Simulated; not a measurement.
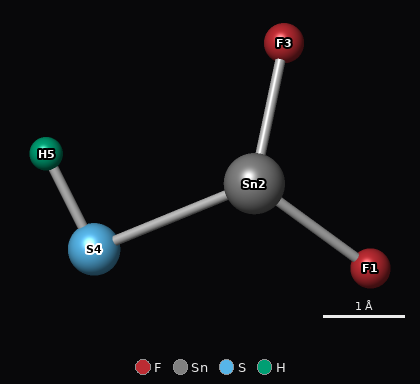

Figure 1. The structure as given in the input (ball-and-stick view, seen on its broad side; atoms are numbered from 1 in the order of the input). Sticks mark near contacts.

**Single-point calculation of SnHSF₂**

The run: single-point calculation of SnHSF₂, multiplicity 2. Method and program: UKS r2SCANh-d4/def2-TZVP.

The geometry comes from this level: PBE0-D4/def2-TZVP.

**The input**
```yaml
crystal:
  periodic: [false, false, false]
  atoms:
    - {symbol: F, position_ang: [-0.175516, -1.777615, 1.444551]}
    - {symbol: Sn, position_ang: [0.261817, -0.012935, 0.831912]}
    - {symbol: F, position_ang: [1.933081, -0.262634, -0.085357]}
    - {symbol: S, position_ang: [-1.412682, 0.560561, -0.823363]}
    - {symbol: H, position_ang: [-0.556901, 1.418924, -1.409143]}
basis:
  gaussian: {orbitals: def2-TZVP}
magnetization: {spin_polarized: true, initial_magnetization: 1}
hamiltonian: {xc: {name: r2SCANh}, dispersion: d4}
accuracy: high
kpoints: {mp_grid: {grid: [2, 2, 2]}}
output: {forces: true}
```

Command:
```bash
dft run in.yaml --threads 4 --pin off --events-out ev --progress --plain --max-ram 10444MiB
```

**Log**
```
Error: invalid value for `basis.gaussian`: such a run doesn't read kpoints; remove what it names
```

**What the run reported**

- outcome: refused by the program
- hardware: 4 threads of Intel Xeon @ 2.60GHz, 23 GiB of memory available, shared host

**What went wrong**

The input was spoiled on purpose: key. The program refused the input: “invalid value for `basis.gaussian`: such a run doesn't read kpoints; remove what it names”

Cost: the run behind this (5 atoms in its input) lasted 0.05 s of wall time on 4 threads of Intel Xeon at 2.6 GHz. The machine was shared, and the program was a development build.
